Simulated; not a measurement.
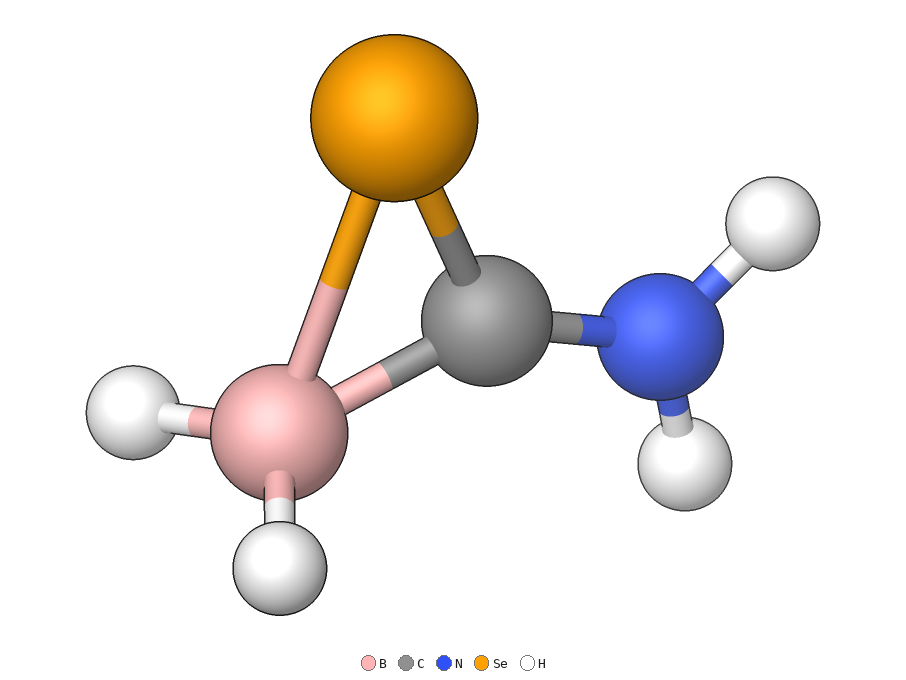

The structure as it stands in the input.

The calculation was set up as follows.

```yaml
crystal:
  periodic: [false, false, false]
  atoms:
    - {symbol: B, position_ang: [-0.117443, 1.133872, -0.616397]}
    - {symbol: C, position_ang: [-0.022008, -0.295219, -0.083771]}
    - {symbol: N, position_ang: [0.255274, -0.995694, 0.981586]}
    - {symbol: Se, position_ang: [-0.519910, -0.788670, -1.752176]}
    - {symbol: H, position_ang: [-1.119473, 1.755194, -0.412509]}
    - {symbol: H, position_ang: [0.883458, 1.675023, -0.986567]}
    - {symbol: H, position_ang: [0.212833, -2.004103, 0.974453]}
    - {symbol: H, position_ang: [0.519471, -0.537502, 1.839479]}
basis:
  gaussian: {orbitals: def2-SVP}
hamiltonian: {xc: {name: BLYP}, dispersion: d3bjatm}
md: {timestep: 0.5 fs, n_steps: 30, ensemble: nvt_langevin, temperature: 700, initial_velocities: maxwell_boltzmann, friction: 0.01, seed: 710}
```

It was started with:

```sh
dft run in.yaml --threads 2 --pin off --events-out ev --progress --plain --max-ram 4352MiB
```

What the program printed (its end):

```
mean field -68606.61360459 eV, -2521.2465467358 hartree, gradient 1.5e-5 eV, S^2 0.000000; 1 other end points of the search recorded, 0 dependent functions left out
the calculation of the forces begins
reference -68606.61392643 eV, -2521.2465585633 hartree; 28, 28 occupied and 66, 66 virtual orbitals, 1062 factors
md step    30: t =    15.00 fs  T =   447.8 K  F+E_penalty+E_count = -68606.98405752 eV  E_kin = 0.463054 eV  (31 SCF iters, 3 dispersion substeps)
Total energy: -68606.98437936 eV, -2521.2601724572 hartree
Atom 0 at    -0.037376     1.183628    -0.574861 Å, force     1.390766    -0.717962    -0.029147 eV/Å
Atom 1 at     0.028860    -0.293913    -0.070670 Å, force    -1.516686     0.468962    -0.150980 eV/Å
Atom 2 at     0.053336    -1.006672     1.046560 Å, force     0.360169    -0.955413     1.735311 eV/Å
Atom 3 at    -0.516808    -0.785824    -1.778456 Å, force     0.757001    -0.147401     0.129758 eV/Å
Atom 4 at    -1.015995     1.822622    -0.637728 Å, force    -0.861877     0.504166     0.352584 eV/Å
Atom 5 at     1.046833     1.715147    -0.806936 Å, force    -0.218368    -0.123035    -0.113758 eV/Å
Atom 6 at     0.076973    -2.062777     1.073781 Å, force    -0.251934     1.066823    -0.417359 eV/Å
Atom 7 at     0.018100    -0.597829     2.029359 Å, force     0.340928    -0.096140    -1.506409 eV/Å
Dipole moment:     0.036338    -0.506633     0.809619 e Å
```

The run converged.

The calculation behind this (8 atoms in its input) took 30 s on 2 threads of Intel Xeon Platinum 8488C. The host was shared with other jobs. The program was a development build.
